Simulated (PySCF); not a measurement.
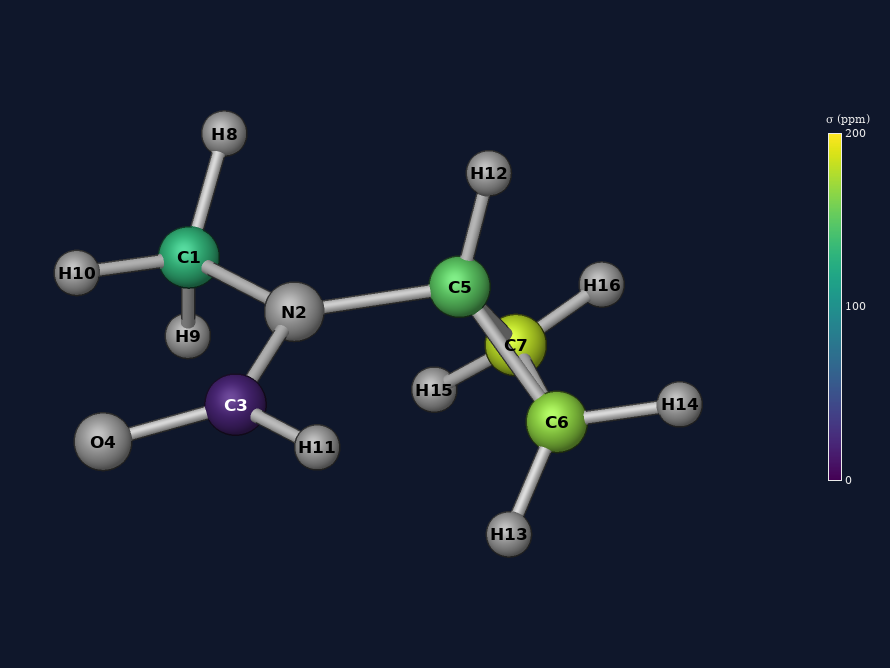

Atoms are coloured by their isotropic NMR shieldings (C only, the others grey). Geometry: a distorted geometry made from a computed GFN2-xTB structure, not a minimum. Properties computed with GIAO PBE0/pcSseg-1 NMR shielding, non-relativistic, gas phase (PySCF 2.14.0).

Question: Which C atom is the most shielded (lowest chemical shift)?

Answer: C7 (180.2 ppm).

Question: Which C atom is the least shielded (highest chemical shift)?

Answer: C3 (19.6 ppm).

Question: How wide is the range of C shifts?

Answer: 160.6 ppm.

Give the isotropic NMR shieldings of the C atoms atom by atom.

```tsv
atom	σ (ppm)
C1	131.6
C3	19.6
C5	149.4
C6	166.9
C7	180.2
```

The PBE0/pcSseg-1 NMR shielding run behind this (16 atoms in its input) took 28 s of wall time on one thread (processor not recorded).
